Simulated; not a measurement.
# Molecular dynamics, with input and output: TaH3ClO2F3 (part 1 of 5)

System: TaH3ClO2F3.
Method: RKS BLYP-D4/def2-SVP.

It belongs to a series of runs on one base structure; here: dynamics from the highest image of the converged band.

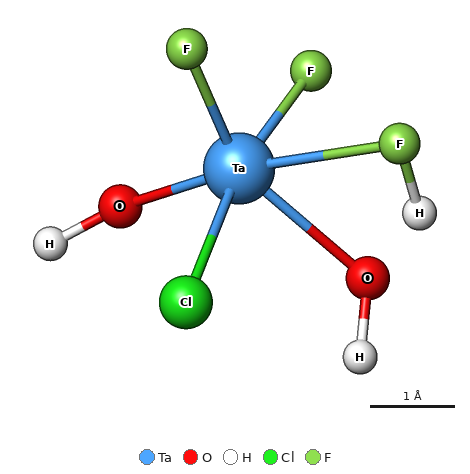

Fig. 1: The starting structure (ball-and-stick view, seen at a tilt). Sticks mark near contacts. Bond lengths as drawn: Cl–Ta 2.40 Å, F–H 1.07 Å, F–Ta 1.89 to 2.26 Å, H–O 0.97 to 0.98 Å and O–Ta 1.87 to 2.07 Å.

### The input
```yaml
crystal:
  periodic: [false, false, false]
  atoms:
    - { symbol: Ta, position_ang: [-0.057978, 0.164272, 0.212495] }
    - { symbol: O, position_ang: [1.976051, -0.192136, 0.351511] }
    - { symbol: H, position_ang: [2.321777, -0.680011, 1.12483] }
    - { symbol: Cl, position_ang: [-0.087745, -0.133539, 2.592797] }
    - { symbol: F, position_ang: [0.302601, 0.565099, -1.61104] }
    - { symbol: F, position_ang: [-1.472018, 1.41311, 0.307322] }
    - { symbol: O, position_ang: [-0.858385, -1.496311, -0.118895] }
    - { symbol: H, position_ang: [-1.317474, -2.309074, 0.147589] }
    - { symbol: F, position_ang: [1.242243, 1.979913, 0.558533] }
    - { symbol: H, position_ang: [1.959427, 1.189878, 0.521356] }
basis:
  gaussian: { orbitals: def2-SVP }
hamiltonian:
  xc: blyp
  dispersion: d4
md:
  timestep: 0.5
  n_steps: 200
  ensemble: nve
  temperature: 300.0
  initial_velocities: maxwell_boltzmann
  seed: 11722
```

Launch command:
```bash
dft run input.yaml --threads 4 --pin off --max-ram 5120MiB --backend cpu --events-out ev --progress --plain --runs-dir out
```

### Output
```
Engine: dft, aarch64-unknown-linux-gnu
Functional definition: BLYP
  parameter beta = 0.0042
  parameter a = 0.04918
  parameter b = 0.132
  parameter c = 0.2533
  parameter d = 0.349
  exchange = b88_x(beta = beta)
  correlation = lyp_c(a = a, b = b, c = c, d = d)
1403 factors; their error is unknown
mean field evaluation 1: about -26344.4584 eV, gradient 1.0e2 eV
mean field evaluation 2: about -26087.8580 eV, gradient 3.3e2 eV
mean field evaluation 4: about -26359.2564 eV, gradient 3.7e1 eV
mean field evaluation 8: about -26361.5686 eV, gradient 5.0e-1 eV
mean field evaluation 16: about -26361.4916 eV, gradient 4.3e-3 eV
mean field -26361.49159729 eV, -968.7669477396 hartree, gradient 3.4e-5 eV, S^2 0.000000; 0 other end points of the search recorded, 0 dependent functions left out
the calculation of the forces begins
reference -26361.49202431 eV, -968.7669634322 hartree; 38, 38 occupied and 97, 97 virtual orbitals, 1403 factors
md step     0: t =     0.00 fs  T =   300.0 K  F+E_penalty+E_count = -26361.96183973 eV  E_kin = 0.310224 eV  conserved = -26361.65161573 eV  (34 SCF iters)
these checks for a lower state are left out or cut short: starts, cluster_reference, orbital_swaps, neighbouring_geometries, increment
1403 factors; their error is unknown
mean field -26361.48477122 eV, -968.7666968862 hartree, gradient 2.3e-5 eV, S^2 0.000000; 0 other end points of the search recorded, 0 dependent functions left out
the calculation of the forces begins
reference -26361.48519821 eV, -968.7667125778 hartree; 38, 38 occupied and 97, 97 virtual orbitals, 1403 factors
md step     1: t =     0.50 fs  T =   293.9 K  F+E_penalty+E_count = -26361.95531365 eV  E_kin = 0.303951 eV  conserved = -26361.65136297 eV  (32 SCF iters, 3 dispersion substeps)
[... from here on the SCF iterations and repeated set-up lines of each step are left out, up to the last step ...]
md step     2: t =     1.00 fs  T =   278.6 K  F+E_penalty+E_count = -26361.93897308 eV  E_kin = 0.288046 eV  conserved = -26361.65092693 eV  (33 SCF iters, 3 dispersion substeps)
md step     3: t =     1.50 fs  T =   260.0 K  F+E_penalty+E_count = -26361.91936458 eV  E_kin = 0.268854 eV  conserved = -26361.65051070 eV  (33 SCF iters, 3 dispersion substeps)
md step     4: t =     2.00 fs  T =   244.3 K  F+E_penalty+E_count = -26361.90291318 eV  E_kin = 0.252654 eV  conserved = -26361.65025901 eV  (32 SCF iters, 3 dispersion substeps)
md step     5: t =     2.50 fs  T =   235.3 K  F+E_penalty+E_count = -26361.89359313 eV  E_kin = 0.243360 eV  conserved = -26361.65023349 eV  (31 SCF iters, 3 dispersion substeps)
md step     6: t =     3.00 fs  T =   233.5 K  F+E_penalty+E_count = -26361.89187369 eV  E_kin = 0.241451 eV  conserved = -26361.65042282 eV  (31 SCF iters, 3 dispersion substeps)
md step     7: t =     3.50 fs  T =   236.0 K  F+E_penalty+E_count = -26361.89485204 eV  E_kin = 0.244092 eV  conserved = -26361.65076050 eV  (32 SCF iters, 3 dispersion substeps)
md step     8: t =     4.00 fs  T =   238.1 K  F+E_penalty+E_count = -26361.89732665 eV  E_kin = 0.246193 eV  conserved = -26361.65113376 eV  (33 SCF iters, 3 dispersion substeps)
md step     9: t =     4.50 fs  T =   234.3 K  F+E_penalty+E_count = -26361.89364081 eV  E_kin = 0.242251 eV  conserved = -26361.65138986 eV  (33 SCF iters, 3 dispersion substeps)
md step    10: t =     5.00 fs  T =   221.2 K  F+E_penalty+E_count = -26361.88012594 eV  E_kin = 0.228759 eV  conserved = -26361.65136725 eV  (33 SCF iters, 3 dispersion substeps)
md step    11: t =     5.50 fs  T =   199.7 K  F+E_penalty+E_count = -26361.85753299 eV  E_kin = 0.206541 eV  conserved = -26361.65099210 eV  (33 SCF iters, 3 dispersion substeps)
md step    12: t =     6.00 fs  T =   175.6 K  F+E_penalty+E_count = -26361.83195211 eV  E_kin = 0.181548 eV  conserved = -26361.65040370 eV  (32 SCF iters, 3 dispersion substeps)
md step    13: t =     6.50 fs  T =   157.2 K  F+E_penalty+E_count = -26361.81248970 eV  E_kin = 0.162534 eV  conserved = -26361.64995561 eV  (33 SCF iters, 3 dispersion substeps)
md step    14: t =     7.00 fs  T =   150.8 K  F+E_penalty+E_count = -26361.80593139 eV  E_kin = 0.155960 eV  conserved = -26361.64997177 eV  (30 SCF iters, 3 dispersion substeps)
md step    15: t =     7.50 fs  T =   156.2 K  F+E_penalty+E_count = -26361.81200822 eV  E_kin = 0.161561 eV  conserved = -26361.65044717 eV  (31 SCF iters, 3 dispersion substeps)
md step    16: t =     8.00 fs  T =   166.8 K  F+E_penalty+E_count = -26361.82348739 eV  E_kin = 0.172443 eV  conserved = -26361.65104479 eV  (31 SCF iters, 3 dispersion substeps)
md step    17: t =     8.50 fs  T =   173.8 K  F+E_penalty+E_count = -26361.83112164 eV  E_kin = 0.179724 eV  conserved = -26361.65139761 eV  (32 SCF iters, 3 dispersion substeps)
md step    18: t =     9.00 fs  T =   172.0 K  F+E_penalty+E_count = -26361.82919909 eV  E_kin = 0.177837 eV  conserved = -26361.65136186 eV  (31 SCF iters, 3 dispersion substeps)
md step    19: t =     9.50 fs  T =   161.4 K  F+E_penalty+E_count = -26361.81791623 eV  E_kin = 0.166889 eV  conserved = -26361.65102749 eV  (31 SCF iters, 3 dispersion substeps)
md step    20: t =    10.00 fs  T =   146.6 K  F+E_penalty+E_count = -26361.80220048 eV  E_kin = 0.151612 eV  conserved = -26361.65058833 eV  (32 SCF iters, 3 dispersion substeps)
md step    21: t =    10.50 fs  T =   134.0 K  F+E_penalty+E_count = -26361.78877527 eV  E_kin = 0.138545 eV  conserved = -26361.65023060 eV  (34 SCF iters, 3 dispersion substeps)
md step    22: t =    11.00 fs  T =   128.8 K  F+E_penalty+E_count = -26361.78322245 eV  E_kin = 0.133147 eV  conserved = -26361.65007574 eV  (32 SCF iters, 3 dispersion substeps)
md step    23: t =    11.50 fs  T =   133.3 K  F+E_penalty+E_count = -26361.78799169 eV  E_kin = 0.137824 eV  conserved = -26361.65016813 eV  (31 SCF iters, 3 dispersion substeps)
md step    24: t =    12.00 fs  T =   146.2 K  F+E_penalty+E_count = -26361.80165116 eV  E_kin = 0.151173 eV  conserved = -26361.65047785 eV  (32 SCF iters, 3 dispersion substeps)
md step    25: t =    12.50 fs  T =   162.9 K  F+E_penalty+E_count = -26361.81935721 eV  E_kin = 0.168446 eV  conserved = -26361.65091153 eV  (32 SCF iters, 3 dispersion substeps)
md step    26: t =    13.00 fs  T =   177.0 K  F+E_penalty+E_count = -26361.83438033 eV  E_kin = 0.183057 eV  conserved = -26361.65132297 eV  (32 SCF iters, 3 dispersion substeps)
md step    27: t =    13.50 fs  T =   182.7 K  F+E_penalty+E_count = -26361.84047924 eV  E_kin = 0.188947 eV  conserved = -26361.65153193 eV  (31 SCF iters, 3 dispersion substeps)
md step    28: t =    14.00 fs  T =   177.3 K  F+E_penalty+E_count = -26361.83471963 eV  E_kin = 0.183333 eV  conserved = -26361.65138702 eV  (32 SCF iters, 3 dispersion substeps)
md step    29: t =    14.50 fs  T =   163.2 K  F+E_penalty+E_count = -26361.81969257 eV  E_kin = 0.168809 eV  conserved = -26361.65088342 eV  (32 SCF iters, 3 dispersion substeps)
md step    30: t =    15.00 fs  T =   148.0 K  F+E_penalty+E_count = -26361.80335623 eV  E_kin = 0.153094 eV  conserved = -26361.65026195 eV  (32 SCF iters, 3 dispersion substeps)
md step    31: t =    15.50 fs  T =   140.5 K  F+E_penalty+E_count = -26361.79523303 eV  E_kin = 0.145314 eV  conserved = -26361.64991909 eV  (32 SCF iters, 3 dispersion substeps)
md step    32: t =    16.00 fs  T =   145.4 K  F+E_penalty+E_count = -26361.80049390 eV  E_kin = 0.150393 eV  conserved = -26361.65010115 eV  (32 SCF iters, 3 dispersion substeps)
md step    33: t =    16.50 fs  T =   160.2 K  F+E_penalty+E_count = -26361.81636241 eV  E_kin = 0.165686 eV  conserved = -26361.65067610 eV  (31 SCF iters, 3 dispersion substeps)
md step    34: t =    17.00 fs  T =   176.8 K  F+E_penalty+E_count = -26361.83404213 eV  E_kin = 0.182784 eV  conserved = -26361.65125861 eV  (32 SCF iters, 3 dispersion substeps)
md step    35: t =    17.50 fs  T =   186.5 K  F+E_penalty+E_count = -26361.84442250 eV  E_kin = 0.192891 eV  conserved = -26361.65153164 eV  (32 SCF iters, 3 dispersion substeps)
md step    36: t =    18.00 fs  T =   185.2 K  F+E_penalty+E_count = -26361.84296261 eV  E_kin = 0.191542 eV  conserved = -26361.65142066 eV  (32 SCF iters, 3 dispersion substeps)
md step    37: t =    18.50 fs  T =   174.1 K  F+E_penalty+E_count = -26361.83104612 eV  E_kin = 0.180002 eV  conserved = -26361.65104457 eV  (32 SCF iters, 3 dispersion substeps)
md step    38: t =    19.00 fs  T =   158.3 K  F+E_penalty+E_count = -26361.81431190 eV  E_kin = 0.163721 eV  conserved = -26361.65059100 eV  (32 SCF iters, 3 dispersion substeps)
md step    39: t =    19.50 fs  T =   144.6 K  F+E_penalty+E_count = -26361.79976088 eV  E_kin = 0.149530 eV  conserved = -26361.65023062 eV  (32 SCF iters, 3 dispersion substeps)
md step    40: t =    20.00 fs  T =   138.2 K  F+E_penalty+E_count = -26361.79303069 eV  E_kin = 0.142953 eV  conserved = -26361.65007735 eV  (32 SCF iters, 3 dispersion substeps)
md step    41: t =    20.50 fs  T =   141.5 K  F+E_penalty+E_count = -26361.79653748 eV  E_kin = 0.146363 eV  conserved = -26361.65017449 eV  (32 SCF iters, 3 dispersion substeps)
md step    42: t =    21.00 fs  T =   153.1 K  F+E_penalty+E_count = -26361.80876348 eV  E_kin = 0.158272 eV  conserved = -26361.65049162 eV  (32 SCF iters, 3 dispersion substeps)
md step    43: t =    21.50 fs  T =   168.1 K  F+E_penalty+E_count = -26361.82475680 eV  E_kin = 0.173827 eV  conserved = -26361.65092970 eV  (34 SCF iters, 3 dispersion substeps)
md step    44: t =    22.00 fs  T =   180.3 K  F+E_penalty+E_count = -26361.83776227 eV  E_kin = 0.186432 eV  conserved = -26361.65133026 eV  (32 SCF iters, 3 dispersion substeps)
md step    45: t =    22.50 fs  T =   184.0 K  F+E_penalty+E_count = -26361.84176802 eV  E_kin = 0.190261 eV  conserved = -26361.65150662 eV  (32 SCF iters, 3 dispersion substeps)
md step    46: t =    23.00 fs  T =   177.0 K  F+E_penalty+E_count = -26361.83440130 eV  E_kin = 0.183081 eV  conserved = -26361.65132067 eV  (32 SCF iters, 3 dispersion substeps)
md step    47: t =    23.50 fs  T =   162.6 K  F+E_penalty+E_count = -26361.81890737 eV  E_kin = 0.168100 eV  conserved = -26361.65080720 eV  (32 SCF iters, 3 dispersion substeps)
md step    48: t =    24.00 fs  T =   148.1 K  F+E_penalty+E_count = -26361.80340075 eV  E_kin = 0.153161 eV  conserved = -26361.65023947 eV  (32 SCF iters, 3 dispersion substeps)
md step    49: t =    24.50 fs  T =   141.8 K  F+E_penalty+E_count = -26361.79661808 eV  E_kin = 0.146631 eV  conserved = -26361.64998748 eV  (32 SCF iters, 3 dispersion substeps)
md step    50: t =    25.00 fs  T =   147.2 K  F+E_penalty+E_count = -26361.80241081 eV  E_kin = 0.152193 eV  conserved = -26361.65021752 eV  (32 SCF iters, 3 dispersion substeps)
md step    51: t =    25.50 fs  T =   161.1 K  F+E_penalty+E_count = -26361.81729385 eV  E_kin = 0.166547 eV  conserved = -26361.65074725 eV  (32 SCF iters, 3 dispersion substeps)
md step    52: t =    26.00 fs  T =   175.9 K  F+E_penalty+E_count = -26361.83308966 eV  E_kin = 0.181862 eV  conserved = -26361.65122813 eV  (32 SCF iters, 3 dispersion substeps)
md step    53: t =    26.50 fs  T =   184.4 K  F+E_penalty+E_count = -26361.84213303 eV  E_kin = 0.190711 eV  conserved = -26361.65142165 eV  (32 SCF iters, 3 dispersion substeps)
md step    54: t =    27.00 fs  T =   183.5 K  F+E_penalty+E_count = -26361.84103312 eV  E_kin = 0.189735 eV  conserved = -26361.65129832 eV  (32 SCF iters, 3 dispersion substeps)
md step    55: t =    27.50 fs  T =   174.4 K  F+E_penalty+E_count = -26361.83134390 eV  E_kin = 0.180376 eV  conserved = -26361.65096801 eV  (32 SCF iters, 3 dispersion substeps)
md step    56: t =    28.00 fs  T =   161.9 K  F+E_penalty+E_count = -26361.81798721 eV  E_kin = 0.167403 eV  conserved = -26361.65058466 eV  (32 SCF iters, 3 dispersion substeps)
md step    57: t =    28.50 fs  T =   151.4 K  F+E_penalty+E_count = -26361.80685629 eV  E_kin = 0.156568 eV  conserved = -26361.65028861 eV  (32 SCF iters, 3 dispersion substeps)
md step    58: t =    29.00 fs  T =   147.4 K  F+E_penalty+E_count = -26361.80255827 eV  E_kin = 0.152381 eV  conserved = -26361.65017773 eV  (32 SCF iters, 3 dispersion substeps)
md step    59: t =    29.50 fs  T =   151.4 K  F+E_penalty+E_count = -26361.80682376 eV  E_kin = 0.156534 eV  conserved = -26361.65028983 eV  (32 SCF iters, 3 dispersion substeps)
md step    60: t =    30.00 fs  T =   161.8 K  F+E_penalty+E_count = -26361.81790653 eV  E_kin = 0.167315 eV  conserved = -26361.65059191 eV  (32 SCF iters, 3 dispersion substeps)
md step    61: t =    30.50 fs  T =   174.2 K  F+E_penalty+E_count = -26361.83112665 eV  E_kin = 0.180143 eV  conserved = -26361.65098413 eV  (32 SCF iters, 3 dispersion substeps)
md step    62: t =    31.00 fs  T =   182.9 K  F+E_penalty+E_count = -26361.84049566 eV  E_kin = 0.189182 eV  conserved = -26361.65131357 eV  (32 SCF iters, 3 dispersion substeps)
md step    63: t =    31.50 fs  T =   183.5 K  F+E_penalty+E_count = -26361.84115640 eV  E_kin = 0.189746 eV  conserved = -26361.65141026 eV  (32 SCF iters, 3 dispersion substeps)
md step    64: t =    32.00 fs  T =   174.9 K  F+E_penalty+E_count = -26361.83198480 eV  E_kin = 0.180815 eV  conserved = -26361.65116979 eV  (33 SCF iters, 3 dispersion substeps)
md step    65: t =    32.50 fs  T =   160.9 K  F+E_penalty+E_count = -26361.81702974 eV  E_kin = 0.166361 eV  conserved = -26361.65066868 eV  (34 SCF iters, 3 dispersion substeps)
md step    66: t =    33.00 fs  T =   148.9 K  F+E_penalty+E_count = -26361.80414275 eV  E_kin = 0.153945 eV  conserved = -26361.65019794 eV  (33 SCF iters, 3 dispersion substeps)
md step    67: t =    33.50 fs  T =   145.5 K  F+E_penalty+E_count = -26361.80050987 eV  E_kin = 0.150422 eV  conserved = -26361.65008767 eV  (32 SCF iters, 3 dispersion substeps)
md step    68: t =    34.00 fs  T =   152.2 K  F+E_penalty+E_count = -26361.80777614 eV  E_kin = 0.157355 eV  conserved = -26361.65042098 eV  (31 SCF iters, 3 dispersion substeps)
md step    69: t =    34.50 fs  T =   164.3 K  F+E_penalty+E_count = -26361.82083651 eV  E_kin = 0.169883 eV  conserved = -26361.65095370 eV  (32 SCF iters, 3 dispersion substeps)
md step    70: t =    35.00 fs  T =   174.1 K  F+E_penalty+E_count = -26361.83141364 eV  E_kin = 0.180072 eV  conserved = -26361.65134124 eV  (32 SCF iters, 3 dispersion substeps)
md step    71: t =    35.50 fs  T =   175.8 K  F+E_penalty+E_count = -26361.83323370 eV  E_kin = 0.181834 eV  conserved = -26361.65140005 eV  (32 SCF iters, 3 dispersion substeps)
md step    72: t =    36.00 fs  T =   168.1 K  F+E_penalty+E_count = -26361.82497536 eV  E_kin = 0.173810 eV  conserved = -26361.65116488 eV  (31 SCF iters, 3 dispersion substeps)
md step    73: t =    36.50 fs  T =   153.9 K  F+E_penalty+E_count = -26361.80995547 eV  E_kin = 0.159168 eV  conserved = -26361.65078716 eV  (33 SCF iters, 3 dispersion substeps)
md step    74: t =    37.00 fs  T =   138.7 K  F+E_penalty+E_count = -26361.79388543 eV  E_kin = 0.143456 eV  conserved = -26361.65042907 eV  (33 SCF iters, 3 dispersion substeps)
md step    75: t =    37.50 fs  T =   127.8 K  F+E_penalty+E_count = -26361.78231562 eV  E_kin = 0.132105 eV  conserved = -26361.65021061 eV  (33 SCF iters, 3 dispersion substeps)
md step    76: t =    38.00 fs  T =   124.2 K  F+E_penalty+E_count = -26361.77867652 eV  E_kin = 0.128483 eV  conserved = -26361.65019374 eV  (33 SCF iters, 3 dispersion substeps)
md step    77: t =    38.50 fs  T =   128.5 K  F+E_penalty+E_count = -26361.78324842 eV  E_kin = 0.132870 eV  conserved = -26361.65037849 eV  (31 SCF iters, 3 dispersion substeps)
md step    78: t =    39.00 fs  T =   137.7 K  F+E_penalty+E_count = -26361.79314467 eV  E_kin = 0.142437 eV  conserved = -26361.65070771 eV  (32 SCF iters, 3 dispersion substeps)
md step    79: t =    39.50 fs  T =   147.2 K  F+E_penalty+E_count = -26361.80325451 eV  E_kin = 0.152181 eV  conserved = -26361.65107390 eV  (31 SCF iters, 3 dispersion substeps)
md step    80: t =    40.00 fs  T =   151.5 K  F+E_penalty+E_count = -26361.80800772 eV  E_kin = 0.156677 eV  conserved = -26361.65133070 eV  (31 SCF iters, 3 dispersion substeps)
md step    81: t =    40.50 fs  T =   147.4 K  F+E_penalty+E_count = -26361.80370994 eV  E_kin = 0.152382 eV  conserved = -26361.65132759 eV  (32 SCF iters, 3 dispersion substeps)
md step    82: t =    41.00 fs  T =   135.2 K  F+E_penalty+E_count = -26361.79082545 eV  E_kin = 0.139833 eV  conserved = -26361.65099209 eV  (32 SCF iters, 3 dispersion substeps)
md step    83: t =    41.50 fs  T =   120.4 K  F+E_penalty+E_count = -26361.77489810 eV  E_kin = 0.124457 eV  conserved = -26361.65044111 eV  (32 SCF iters, 3 dispersion substeps)
md step    84: t =    42.00 fs  T =   110.8 K  F+E_penalty+E_count = -26361.76455621 eV  E_kin = 0.114562 eV  conserved = -26361.64999467 eV  (32 SCF iters, 3 dispersion substeps)
md step    85: t =    42.50 fs  T =   112.8 K  F+E_penalty+E_count = -26361.76662232 eV  E_kin = 0.116648 eV  conserved = -26361.64997443 eV  (32 SCF iters, 3 dispersion substeps)
md step    86: t =    43.00 fs  T =   126.6 K  F+E_penalty+E_count = -26361.78137884 eV  E_kin = 0.130960 eV  conserved = -26361.65041870 eV  (32 SCF iters, 3 dispersion substeps)
md step    87: t =    43.50 fs  T =   146.0 K  F+E_penalty+E_count = -26361.80203786 eV  E_kin = 0.151005 eV  conserved = -26361.65103325 eV  (33 SCF iters, 3 dispersion substeps)
md step    88: t =    44.00 fs  T =   162.1 K  F+E_penalty+E_count = -26361.81907577 eV  E_kin = 0.167628 eV  conserved = -26361.65144728 eV  (31 SCF iters, 3 dispersion substeps)
md step    89: t =    44.50 fs  T =   168.6 K  F+E_penalty+E_count = -26361.82583099 eV  E_kin = 0.174356 eV  conserved = -26361.65147493 eV  (32 SCF iters, 3 dispersion substeps)
md step    90: t =    45.00 fs  T =   164.7 K  F+E_penalty+E_count = -26361.82149478 eV  E_kin = 0.170329 eV  conserved = -26361.65116581 eV  (32 SCF iters, 3 dispersion substeps)
md step    91: t =    45.50 fs  T =   154.6 K  F+E_penalty+E_count = -26361.81054534 eV  E_kin = 0.159843 eV  conserved = -26361.65070240 eV  (31 SCF iters, 3 dispersion substeps)
md step    92: t =    46.00 fs  T =   144.8 K  F+E_penalty+E_count = -26361.80000895 eV  E_kin = 0.149721 eV  conserved = -26361.65028763 eV  (32 SCF iters, 3 dispersion substeps)
md step    93: t =    46.50 fs  T =   141.4 K  F+E_penalty+E_count = -26361.79629043 eV  E_kin = 0.146218 eV  conserved = -26361.65007246 eV  (32 SCF iters, 3 dispersion substeps)
md step    94: t =    47.00 fs  T =   147.6 K  F+E_penalty+E_count = -26361.80275174 eV  E_kin = 0.152629 eV  conserved = -26361.65012321 eV  (32 SCF iters, 3 dispersion substeps)
md step    95: t =    47.50 fs  T =   162.7 K  F+E_penalty+E_count = -26361.81861610 eV  E_kin = 0.168199 eV  conserved = -26361.65041720 eV  (32 SCF iters, 3 dispersion substeps)
md step    96: t =    48.00 fs  T =   182.2 K  F+E_penalty+E_count = -26361.83931113 eV  E_kin = 0.188454 eV  conserved = -26361.65085741 eV  (31 SCF iters, 3 dispersion substeps)
md step    97: t =    48.50 fs  T =   199.9 K  F+E_penalty+E_count = -26361.85802476 eV  E_kin = 0.206728 eV  conserved = -26361.65129690 eV  (32 SCF iters, 3 dispersion substeps)
md step    98: t =    49.00 fs  T =   209.4 K  F+E_penalty+E_count = -26361.86808247 eV  E_kin = 0.216520 eV  conserved = -26361.65156247 eV  (32 SCF iters, 3 dispersion substeps)
md step    99: t =    49.50 fs  T =   207.1 K  F+E_penalty+E_count = -26361.86569324 eV  E_kin = 0.214194 eV  conserved = -26361.65149926 eV  (32 SCF iters, 3 dispersion substeps)
md step   100: t =    50.00 fs  T =   194.6 K  F+E_penalty+E_count = -26361.85227298 eV  E_kin = 0.201210 eV  conserved = -26361.65106348 eV  (31 SCF iters, 3 dispersion substeps)
md step   101: t =    50.50 fs  T =   178.4 K  F+E_penalty+E_count = -26361.83490079 eV  E_kin = 0.184471 eV  conserved = -26361.65042948 eV  (32 SCF iters, 3 dispersion substeps)
md step   102: t =    51.00 fs  T =   167.8 K  F+E_penalty+E_count = -26361.82345316 eV  E_kin = 0.173485 eV  conserved = -26361.64996768 eV  (32 SCF iters, 3 dispersion substeps)
md step   103: t =    51.50 fs  T =   169.2 K  F+E_penalty+E_count = -26361.82498254 eV  E_kin = 0.174986 eV  conserved = -26361.64999611 eV  (31 SCF iters, 3 dispersion substeps)
```

Timing: the BLYP-D4/def2-SVP dynamics run behind this (10 atoms in its input) took 5.7 min of wall time on 4 threads of Arm Neoverse V2, with a peak memory of 0.2 GiB. The host was shared, and the program was a development build.
